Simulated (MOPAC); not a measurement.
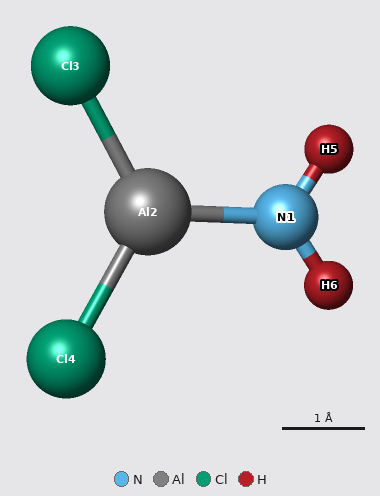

Figure 1. The starting structure (ball-and-stick view, seen at a tilt; atoms are numbered from 1 in the order of the input). Sticks mark near contacts. Bond lengths as drawn: Al–Cl 2.04 to 2.10 Å, Al–N 1.77 Å and H–N 1.00 to 1.01 Å.

## AlNH2Cl2: geometry relaxation (part 1 of 2)

AlNH2Cl2, SMILES [NH2][Al]([Cl])[Cl], computed with MNDOD, closed shell (MOPAC 23.2.5).

The atoms were displaced at random from an optimised geometry.

## Input file (mol.mop)
```
MNDOD CHARGE=0 BONDS CYCLES=300 GRADIENTS GNORM=0.01 DISP AUX(PRECISION=9) THREADS=1


N     -0.143392 1     1.009964 1    -0.100716 1
Al     0.138051 1    -0.726920 1     0.066323 1
Cl     1.547365 1    -1.425653 1     1.358603 1
Cl    -1.026258 1    -2.042673 1    -1.078686 1
H      0.378988 1     1.693109 1     0.428001 1
H     -0.827222 1     1.431641 1    -0.695527 1
```

Machine: 1 thread of Arm Neoverse V1, 24 GiB of memory available, shared host.

Command:
```bash
mopac mol.mop
```

## The program's output
```
MOPAC v23.2.5
MNDOD CALCULATION RESULTS

 *  MNDOD      - The MNDOD Hamiltonian to be used
 *
 *
 *
 *                 CHARGE ON SYSTEM = 0
 *
 *
 *
 *  THREADS=1  - MULTI-THREADING NOT USED
 *  CYCLES=    - DO A MAXIMUM OF 300 STEPS
 *  GNORM      - EXIT WHEN GRADIENT NORM DROPS BELOW 0.010
 *  AUX        - OUTPUT AUXILIARY INFORMATION
 *  GRADIENTS  - ALL GRADIENTS TO BE PRINTED
 *  DISP       - PRINT DISPERSION AND HYDROGEN BOND ENERGIES
 *  BONDS      - FINAL BOND-ORDER MATRIX TO BE PRINTED
MNDOD CHARGE=0 BONDS CYCLES=300 GRADIENTS GNORM=0.01 DISP AUX(PRECISION=9) THREADS=1

   ATOM   CHEMICAL          X               Y               Z
  NUMBER   SYMBOL      (ANGSTROMS)     (ANGSTROMS)     (ANGSTROMS)

     1       N         -0.14339200  *   1.00996400  *  -0.10071600  *
     2      Al          0.13805100  *  -0.72692000  *   0.06632300  *
     3      Cl          1.54736500  *  -1.42565300  *   1.35860300  *
     4      Cl         -1.02625800  *  -2.04267300  *  -1.07868600  *
     5       H          0.37898800  *   1.69310900  *   0.42800100  *
     6       H         -0.82722200  *   1.43164100  *  -0.69552700  *

          CARTESIAN COORDINATES

    NO.       ATOM           X           Y           Z

     1         N         -0.1434      1.0100     -0.1007
     2        Al          0.1381     -0.7269      0.0663
     3        Cl          1.5474     -1.4257      1.3586
     4        Cl         -1.0263     -2.0427     -1.0787
     5         H          0.3790      1.6931      0.4280
     6         H         -0.8272      1.4316     -0.6955

           Empirical Formula: H2 N Al Cl2  =     6 atoms

      MOLECULAR POINT GROUP   :   C2v

      RHF CALCULATION, NO. OF DOUBLY OCCUPIED LEVELS = 12

          Geometry optimization using EF

          DIAGONAL MATRIX USED AS START HESSIAN
```

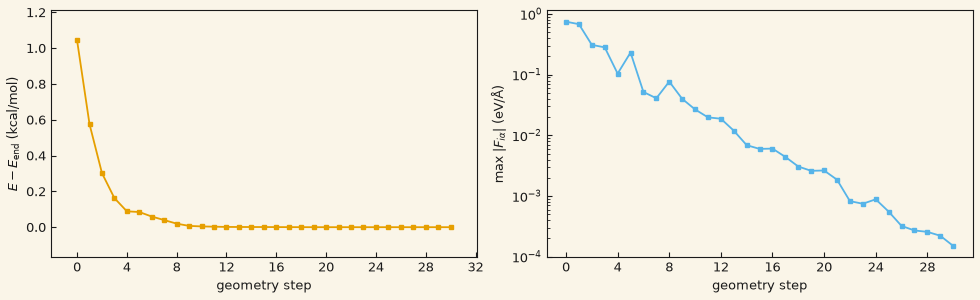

Figure 2. Progress of the relaxation, step by step (steps are counted from 0).

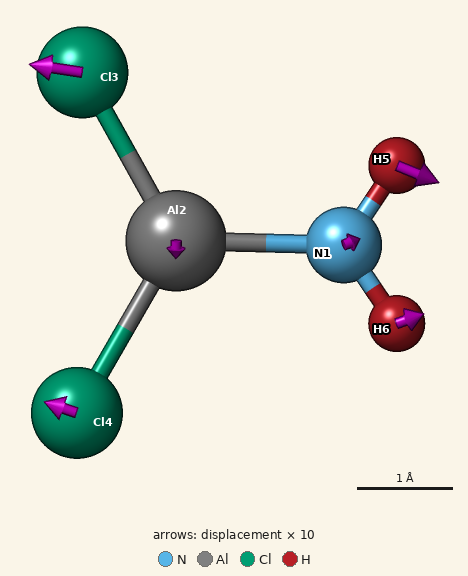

Figure 3. The starting structure with the displacements as pink arrows, magnified 10 times (ball-and-stick view, seen on its broad side). The two geometries are laid on each other by the best rigid fit. Over 30 geometry steps the energy falls by 1.04 kcal/mol. The largest force component goes from 0.75 to 0.00015 eV/Å. Cl3 moves most after the best rigid fit: 0.058 Å. By element the largest moves are Cl 0.058 Å, H 0.049 Å, Al 0.021 Å, N 0.020 Å. Among the contacts that change: Al2–Cl3 2.036 → 2.088 Å, N1–Al2 1.767 → 1.785 Å, Al2–Cl4 2.097 → 2.088 Å, N1–H5 1.010 → 1.004 Å. Among the angles that change: Al2–N1–H5 122.2° → 125.2°, H5–N1–H6 112.3° → 109.6°, Cl3–Al2–Cl4 121.0° → 118.8°. (Atoms are counted from 1 in the order of the input.)

```
 CYCLE:     1 TIME:   0.008 TIME LEFT:  2.00D  GRAD.:    37.561 HEAT: -115.3424
 CYCLE:     2 TIME:   0.008 TIME LEFT:  2.00D  GRAD.:    32.347 HEAT: -115.8104
 CYCLE:     3 TIME:   0.008 TIME LEFT:  2.00D  GRAD.:    18.485 HEAT: -116.0839
 CYCLE:     4 TIME:   0.000 TIME LEFT:  2.00D  GRAD.:    11.569 HEAT: -116.2234
 CYCLE:     5 TIME:   0.008 TIME LEFT:  2.00D  GRAD.:     5.346 HEAT: -116.2973
 CYCLE:     6 TIME:   0.000 TIME LEFT:  2.00D  GRAD.:     7.360 HEAT: -116.3012
 CYCLE:     7 TIME:   0.008 TIME LEFT:  2.00D  GRAD.:     2.731 HEAT: -116.3265
 CYCLE:     8 TIME:   0.000 TIME LEFT:  2.00D  GRAD.:     2.801 HEAT: -116.3462
 CYCLE:     9 TIME:   0.008 TIME LEFT:  2.00D  GRAD.:     3.063 HEAT: -116.3662
 CYCLE:    10 TIME:   0.000 TIME LEFT:  2.00D  GRAD.:     2.277 HEAT: -116.3787
 CYCLE:    11 TIME:   0.008 TIME LEFT:  2.00D  GRAD.:     1.201 HEAT: -116.3816
 CYCLE:    12 TIME:   0.000 TIME LEFT:  2.00D  GRAD.:     0.790 HEAT: -116.3831
 CYCLE:    13 TIME:   0.000 TIME LEFT:  2.00D  GRAD.:     0.689 HEAT: -116.3845
 CYCLE:    14 TIME:   0.008 TIME LEFT:  2.00D  GRAD.:     0.452 HEAT: -116.3848
 CYCLE:    15 TIME:   0.000 TIME LEFT:  2.00D  GRAD.:     0.306 HEAT: -116.3850
 CYCLE:    16 TIME:   0.008 TIME LEFT:  2.00D  GRAD.:     0.270 HEAT: -116.3850
 CYCLE:    17 TIME:   0.000 TIME LEFT:  2.00D  GRAD.:     0.309 HEAT: -116.3854
 CYCLE:    18 TIME:   0.000 TIME LEFT:  2.00D  GRAD.:     0.210 HEAT: -116.3856
 CYCLE:    19 TIME:   0.008 TIME LEFT:  2.00D  GRAD.:     0.159 HEAT: -116.3858
 CYCLE:    20 TIME:   0.000 TIME LEFT:  2.00D  GRAD.:     0.125 HEAT: -116.3858
 CYCLE:    21 TIME:   0.008 TIME LEFT:  2.00D  GRAD.:     0.083 HEAT: -116.3859
 CYCLE:    22 TIME:   0.000 TIME LEFT:  2.00D  GRAD.:     0.059 HEAT: -116.3859
 CYCLE:    23 TIME:   0.000 TIME LEFT:  2.00D  GRAD.:     0.041 HEAT: -116.3859
 CYCLE:    24 TIME:   0.008 TIME LEFT:  2.00D  GRAD.:     0.036 HEAT: -116.3859
 CYCLE:    25 TIME:   0.000 TIME LEFT:  2.00D  GRAD.:     0.033 HEAT: -116.3859
 CYCLE:    26 TIME:   0.008 TIME LEFT:  2.00D  GRAD.:     0.022 HEAT: -116.3859
 CYCLE:    27 TIME:   0.000 TIME LEFT:  2.00D  GRAD.:     0.018 HEAT: -116.3859
 CYCLE:    28 TIME:   0.008 TIME LEFT:  2.00D  GRAD.:     0.012 HEAT: -116.3859
 CYCLE:    29 TIME:   0.000 TIME LEFT:  2.00D  GRAD.:     0.011 HEAT: -116.3859
 CYCLE:    30 TIME:   0.000 TIME LEFT:  2.00D  GRAD.:     0.010 HEAT: -116.3859
 CYCLE:    31 TIME:   0.008 TIME LEFT:  2.00D  GRAD.:     0.008 HEAT: -116.3859

     GRADIENT =  0.00802 IS LESS THAN CUTOFF =  0.01000

 -------------------------------------------------------------------------------
 MNDOD CHARGE=0 BONDS CYCLES=300 GRADIENTS GNORM=0.01 DISP AUX(PRECISION=9) THREADS=1

     GEOMETRY OPTIMISED USING EIGENVECTOR FOLLOWING (EF).
     SCF FIELD WAS ACHIEVED

                              MNDOD CALCULATION

          FINAL HEAT OF FORMATION =       -116.38593 KCAL/MOL =    -486.95873 KJ/MOL

          TOTAL ENERGY            =     -18883.78159 KCAL/MOL = ELECTRONIC ENERGY + CORE-CORE REPULSION
          ENERGY OF ATOMS         =      18767.39566 KCAL/MOL
                              SUM =       -116.38593 KCAL/MOL
          DISPERSION ENERGY       =          0.00000 KCAL/MOL
                              SUM =       -116.38593 KCAL/MOL = FINAL HEAT OF FORMATION

          TOTAL ENERGY            =       -818.86222 EV
          ELECTRONIC ENERGY       =      -1900.09400 EV
          CORE-CORE REPULSION     =       1081.23178 EV
          COSMO AREA              =        125.17 SQUARE ANGSTROMS
          COSMO VOLUME            =        113.47 CUBIC ANGSTROMS

          GRADIENT NORM           =          0.00802          =       0.00328 PER ATOM
          IONIZATION POTENTIAL    =         11.218678 EV
          HOMO LUMO ENERGIES (EV) =        -11.219  0.588
          NO. OF FILLED LEVELS    =         12
          MOLECULAR WEIGHT        =        113.9100         POINT GROUP:  C2v

          MOLECULAR DIMENSIONS (Angstroms)

            Atom       Atom       Distance
            H     6   Cl     3     4.31241
            H     5   Cl     4     4.16015
           Cl     3    H     5     0.00028

          SCF CALCULATIONS        =         35

          WALL-CLOCK TIME         =      0.117 SECONDS
          COMPUTATION TIME        =      0.120 SECONDS

       FINAL  POINT  AND  DERIVATIVES

   PARAMETER     ATOM    TYPE            VALUE        GRADIENT
      1          1  N    CARTESIAN X    -0.148045      0.000182  KCAL/ANGSTROM
      2          1  N    CARTESIAN Y     1.045855     -0.003250  KCAL/ANGSTROM
      3          1  N    CARTESIAN Z    -0.100493     -0.000365  KCAL/ANGSTROM
      4          2 Al    CARTESIAN X     0.115993     -0.001049  KCAL/ANGSTROM
      5          2 Al    CARTESIAN Y    -0.712966     -0.000968  KCAL/ANGSTROM
      6          2 Al    CARTESIAN Z     0.055093      0.003097  KCAL/ANGSTROM
      7          3 Cl    CARTESIAN X     1.560025      0.001760  KCAL/ANGSTROM
      8          3 Cl    CARTESIAN Y    -1.459831      0.001680  KCAL/ANGSTROM
      9          3 Cl    CARTESIAN Z     1.365444      0.001133  KCAL/ANGSTROM
     10          4 Cl    CARTESIAN X    -1.013518      0.001951  KCAL/ANGSTROM
     11          4 Cl    CARTESIAN Y    -2.061275      0.002559  KCAL/ANGSTROM
     12          4 Cl    CARTESIAN Z    -1.070088     -0.000477  KCAL/ANGSTROM
     13          5  H    CARTESIAN X     0.353765     -0.001330  KCAL/ANGSTROM
     14          5  H    CARTESIAN Y     1.753363     -0.002011  KCAL/ANGSTROM
     15          5  H    CARTESIAN Z     0.404781     -0.003487  KCAL/ANGSTROM
     16          6  H    CARTESIAN X    -0.821168     -0.001513  KCAL/ANGSTROM
     17          6  H    CARTESIAN Y     1.478431      0.001991  KCAL/ANGSTROM
     18          6  H    CARTESIAN Z    -0.706607      0.000099  KCAL/ANGSTROM

   ATOM   CHEMICAL          X               Y               Z
  NUMBER   SYMBOL      (ANGSTROMS)     (ANGSTROMS)     (ANGSTROMS)

     1       N         -0.14804547  *   1.04585466  *  -0.10049301  *
     2      Al          0.11599320  *  -0.71296638  *   0.05509331  *
     3      Cl          1.56002510  *  -1.45983145  *   1.36544431  *
     4      Cl         -1.01351824  *  -2.06127523  *  -1.07008755  *
     5       H          0.35376520  *   1.75336326  *   0.40478068  *
     6       H         -0.82116816  *   1.47843068  *  -0.70660686  *

                             CARTESIAN COORDINATES

   1    N       -0.148045470     1.045854658    -0.100493006
   2   Al        0.115993197    -0.712966376     0.055093310
   3   Cl        1.560025101    -1.459831454     1.365444309
   4   Cl       -1.013518243    -2.061275228    -1.070087550
   5    H        0.353765198     1.753363255     0.404780679
   6    H       -0.821168160     1.478430677    -0.706606858

           Empirical Formula: H2 N Al Cl2  =     6 atoms

      MOLECULAR POINT GROUP   :   C2v

                  EIGENVALUES
 -32.93516 -19.24017 -18.89375 -17.73970 -15.95734 -14.23122 -13.37232 -12.60307
 -12.41851 -12.27011 -11.60425 -11.21868   0.58757   0.71744   1.76166   2.58667
   5.38714   5.97877  12.80291  13.19612  13.44038  14.03987  14.67195  19.55079
  19.60448  19.72092  19.78971  19.93604  19.94094  19.95429  19.96205  20.02830
  20.03600

              NET ATOMIC CHARGES AND DIPOLE CONTRIBUTIONS

  ATOM NO.   TYPE          CHARGE      No. of ELECS.   s-Pop       p-Pop       d-Pop
    1          N          -0.473469        5.4735     1.48749     3.98597
    2         Al           0.422500        2.5775     0.70977     1.45043     0.41730
    3         Cl          -0.137539        7.1375     1.94004     5.18508     0.01242
    4         Cl          -0.137500        7.1375     1.94004     5.18504     0.01242
    5          H           0.163012        0.8370     0.83699
    6          H           0.162996        0.8370     0.83700
 DIPOLE           X         Y         Z       TOTAL
 POINT-CHG.    -0.155     1.031    -0.091     1.046
 HYBRID        -0.128     0.850    -0.075     0.863
 SUM           -0.283     1.881    -0.166     1.909

          ATOMIC ORBITAL ELECTRON POPULATIONS
```
